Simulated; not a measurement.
# PbSe2: how the settings move a single-point run

How sensitive is a single-point run of PbSe2 to its settings? A reference run comes first, then one run with altered input. The cell is built on a prototype (CdCl2 type) and needn't be the phase found in nature.

Program: an electronic-structure code. Level of theory: reference: DFT, HSE06, plane waves, PAW. These are calculated values, not measurements.

3 further runs of the same task are left out: 3 that didn't finish.

## 1. Starting point

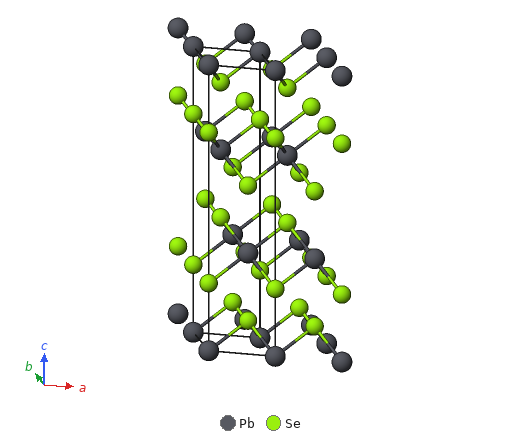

Start, viewed slightly off an axis; lead dark grey, selenium green. 2×2×1 cells are drawn. Atoms on the faces are drawn again on the opposite ones. The cell drawn here is the conventional one.

Coordinates:

```
CELL_PARAMETERS angstrom
2.01505 1.16339 5.71372
-2.01505 1.16339 5.71372
0.00000 -2.32678 5.71372
ATOMIC_POSITIONS crystal
Pb 0.00000 0.00000 0.00000
Se 0.23628 0.23628 0.23628
Se 0.76372 0.76372 0.76372
```

## 2. The reference run

File input.yaml:

```yaml
crystal:
  lattice:
    - [2.0150468105, 1.1633878185, 5.7137171054]
    - [-2.0150468105, 1.1633878185, 5.7137171054]
    - [0.0, -2.3267756369, 5.7137171054]
  atoms:
    - { symbol: Pb, position: [0.0, 0.0, 0.0] }
    - { symbol: Se, position: [0.2362761241, 0.2362761241, 0.2362761241] }
    - { symbol: Se, position: [0.7637238759, 0.7637238759, 0.7637238759] }
kpoints:
  mp_grid: { grid: [4, 4, 4] }
hamiltonian:
  xc: hse06
scf:
  occupations: { method: fermi_dirac, width: 0.02 }
  n_extra_bands: 4
output:
  forces: true
  stress: true
  eigenvalues: true
  write_density: true
  write_potential: true
  elf: true
  volumetric_format: npy
```

On the command line:

```console
$ dft run input.yaml --threads 4 --pin off --max-ram 3686MiB --backend cpu --events-out ev --progress --plain --runs-dir out
```

What it wrote, shortened:

```text
Warning: output.stress: scf.convergence.dr2_threshold = 1e-7 eV (the SCF's general default) is looser than the 3e-10 eV advised for a printed stress (1e-10 eV for each atom of the cell: 3). What an SCF threshold leaves in a stress goes as its square root, and in the free energy as the [...]
Warning: output.stress: scf.exx.energy_threshold = 1e-6 eV is looser than the 3e-8 eV advised for a stress under a hybrid functional (1e-8 eV for each atom of the cell: 3). Every SCF of the exchange loop can meet its threshold on dr2 while the loop round them stops early: no threshold on [...]
Warning: RAYON_NUM_THREADS=4 ignored (pool sized by the plan → 4); use --threads N
[...]
scf.n_extra_bands = 4 over 23 filled bands (N_el = 46.0): the run solves 27 bands
[...]
Pseudopotentials: kind: paw
Pseudopotential: Pb, paw, valence charge 14, recommended cutoff 420 eV (normal), Pb.paw
Pseudopotential: Se, paw, valence charge 16, recommended cutoff 420 eV (normal), Se.paw
Functional definition: HSE06
[...]
Crystal: 3 atoms, lattice volume = 80.367 Å³
Basis set: ecut = 420 eV, 1585 PW (Γ), FFT grids on a1−a2, a2, −a2+a3, exchange–correlation on 54×90×54 points (8 copies of the dense FFT grid, shifted against one another)
Bands: 27, of which v1, the nominal top of the filled ones, is band 23 counted from 1 (22 counted from 0)
Symmetry: 12 space group operations
Space group: R-3m (ITA 166), of the structure as read, at distance tolerance 4.3e-5 Å
k-points: 13 of 64
[...]
SCF iter   1: F=—  HF=-22844.610765 eV  |F-HF|=—  |Δ(HF+E_count)|=         —  Δρ=2.41e-3  dr2=4.28e-3  ethr=1.77e-3  ⟨swp⟩=6.6  Hψ=1322  notcnv=0
[...]
Frozen-core exchange: fock
[...]
SCF 2 stopped early in 6 iterations: F = -22850.962360 eV  dr2 = 1.45e-6
[...]
hybrid outer 1: dexx = +2.501e-2 eV, tail = 2.65e-4 eV
[...]
Frozen-core exchange: fock
[...]
hybrid outer 2: dexx = +9.063e-7 eV, tail = 5.21e-8 eV, Δε = 1.64e-3 eV (about 6.23e-5 eV left of the loop's levels), ΔF = 2.18e-2 eV/Å (tail 3.77e-3)
[...]
Frozen-core exchange: fock
[...]
SCF iter   2: F=-22850.962763 eV  HF=-22850.962763 eV  |F-HF|=2.84e-10  |Δ(HF+E_count)|=  1.46e-11  Δρ=1.11e-6  dr2=7.12e-10  ethr=5.11e-12  ⟨swp⟩=4.1  Hψ=1099  notcnv=0
[...]
hybrid outer 3: dexx = +9.655e-10 eV, tail = 1.73e-9 eV, Δε = 1.52e-4 eV (about 5.29e-5 eV left of the loop's levels), ΔF = 5.16e-4 eV/Å (tail 2.12e-4)
hybrid SCF converged: 3 outer / 13 inner (+7 warm-up), last move |dexx| = 9.65e-10 eV, tail = 1.73e-9 eV
Stability not checked: this state was not tested for a lower state beside it, because the functional holds exact exchange (a hybrid, or Hartree-Fock), whose exchange loop this test does not read (fock_operator; see scf.lower_state_search)
Free energy (F): -22850.962763 eV
Frozen-core exchange: fock
[...]
E sigma→0 (E₀):  -22850.961005 eV
Entropy (-TS):   -0.003517 eV (-1.172 meV/atom)
Fermi energy:    8.308010 eV
[...]
--- Forces (eV/Å), atoms counted from 1 ---
  atom   1  Pb    -0.00000000    -0.00000000    -0.00000000
  atom   2  Se     0.00000000     0.00000000     0.29081988
  atom   3  Se    -0.00000000    -0.00000000    -0.29081988
[...]
--- Stress (GPa, compression-positive) ---
        0.080018       0.000000       0.000000
        0.000000       0.080018      -0.000000
        0.000000      -0.000000      -0.866471
  P = ⅓ Tr σ = -0.2355 GPa (-2.355 kbar)
--- Band table (eV; the first three rows and the last of 13) ---
  k-point 0: bands = ["-42.9636", "-42.9636", "-42.9630", "-42.9624", "-42.9622", "-42.9622", "-42.9557", "-42.9557", "-42.9551", "-42.9551", "-10.3871", "-10.3871", "-10.3230", "-10.2924", "-10.2924", "-7.1507", "-4.9503", "0.1250", "7.0488", "7.0488", "7.2498", "7.2498", "7.6790", [...]
[...]
```

It took 81 s on 4 threads of an x86-64 CPU, shared host; peak memory 1.4 GiB.

## 3. Changing settings: exchange pbe, correlation pbe, coeff 0.75, omega 0.3

input.yaml: that of step 2 with these lines changed.

```diff
@@ -12,3 +12,3 @@
 hamiltonian:
-  xc: hse06
+  xc: { exchange: pbe, correlation: pbe, exx: { coeff: 0.75, omega: 0.3 } }
 scf:
@@ -20,5 +20 @@
   eigenvalues: true
-  write_density: true
-  write_potential: true
-  elf: true
-  volumetric_format: npy
```

On the command line:

```console
$ dft run input.yaml --threads 4 --pin off --max-ram 3686MiB --backend cpu --events-out ev --progress --plain --runs-dir out
```

What it wrote, shortened:

```text
Warning: output.stress: scf.convergence.dr2_threshold = 1e-7 eV (the SCF's general default) is looser than the 3e-10 eV advised for a printed stress (1e-10 eV for each atom of the cell: 3). What an SCF threshold leaves in a stress goes as its square root, and in the free energy as the [...]
Warning: output.stress: scf.exx.energy_threshold = 1e-6 eV is looser than the 3e-8 eV advised for a stress under a hybrid functional (1e-8 eV for each atom of the cell: 3). Every SCF of the exchange loop can meet its threshold on dr2 while the loop round them stops early: no threshold on [...]
Warning: RAYON_NUM_THREADS=4 ignored (pool sized by the plan → 4); use --threads N
[...]
scf.n_extra_bands = 4 over 23 filled bands (N_el = 46.0): the run solves 27 bands
[...]
Pseudopotentials: kind: paw
Pseudopotential: Pb, paw, valence charge 14, recommended cutoff 420 eV (normal), Pb.paw
Pseudopotential: Se, paw, valence charge 16, recommended cutoff 420 eV (normal), Se.paw
Functional definition: unnamed
[...]
Crystal: 3 atoms, lattice volume = 80.367 Å³
[...]
Frozen-core exchange: fock
[...]
SCF iter   3: F=-22864.265673 eV  HF=-22864.265673 eV  |F-HF|=3.27e-10  |Δ(HF+E_count)|=  1.46e-10  Δρ=6.40e-7  dr2=3.77e-10  ethr=1.16e-12  ⟨swp⟩=2.8  Hψ=670  notcnv=0  defer=2
[...]
hybrid outer 4: dexx = +1.332e-9 eV, tail = 1.21e-9 eV, Δε = 7.23e-5 eV (about 2.46e-5 eV left of the loop's levels), ΔF = 2.66e-4 eV/Å (tail 3.26e-4)
hybrid SCF converged: 4 outer / 22 inner (+8 warm-up), last move |dexx| = 1.33e-9 eV, tail = 1.21e-9 eV
Stability not checked: this state was not tested for a lower state beside it, because the functional holds exact exchange (a hybrid, or Hartree-Fock), whose exchange loop this test does not read (fock_operator; see scf.lower_state_search)
Free energy (F): -22864.265673 eV
Frozen-core exchange: fock
[...]
E sigma→0 (E₀):  -22864.264004 eV
Entropy (-TS):   -0.003339 eV (-1.113 meV/atom)
Fermi energy:    7.716383 eV
[...]
--- Forces (eV/Å), atoms counted from 1 ---
  atom   1  Pb    -0.00000000    -0.00000000     0.00000000
  atom   2  Se     0.00000000     0.00000000     1.15426201
  atom   3  Se    -0.00000000    -0.00000000    -1.15426201
[...]
--- Stress (GPa, compression-positive) ---
       -5.011496       0.000000       0.000000
        0.000000      -5.011496      -0.000000
        0.000000      -0.000000      -5.335501
  P = ⅓ Tr σ = -5.1195 GPa (-51.195 kbar)
--- Band table (eV; the first three rows and the last of 13) ---
[... band rows left out ...]
[...]
```

It took 1.7 min on 4 threads of an x86-64 CPU, shared host; peak memory 1.4 GiB.

A change of functional puts the total energy on another scale; the pressure goes from -0.2 to -5.1 GPa, the mesh shows a spacing of 0.03 eV at the Fermi level, which on a coarse mesh need not be a gap and the largest force goes from 0.29 to 1.15 eV/Å. At this fixed cell a lower pressure means that this functional prefers a smaller volume than the reference.

## 4. Comparison

```
                                                    run     ending   energy change  pressure (GPa)  gap (eV)  force (eV/Å)  cycles     time
                                              reference  converged               -            -0.2      0.00          0.29      20     81 s
1: exchange pbe, correlation pbe, coeff 0.75, omega 0.3  converged  not comparable            -5.1      0.03          1.15      30  1.7 min
```

Times don't compare one to one where runs were asked for different outputs or read a saved state (see the inputs); cycles may leave out searches for a lower state.

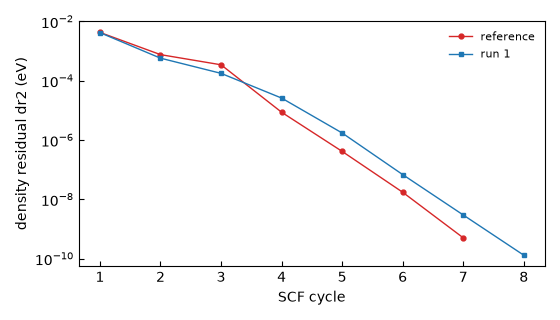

Residual by cycle in the longest SCF loop of each run; runs are numbered as in the table.

What this shows: After a change of functional the difference of the totals has no physical meaning; the pressure goes from -0.2 to -5.1 GPa, the mesh shows a spacing of 0.03 eV at the Fermi level, which on a coarse mesh need not be a gap and the largest force goes from 0.29 to 1.15 eV/Å. At this fixed cell a lower pressure means that this functional prefers a smaller volume than the reference.
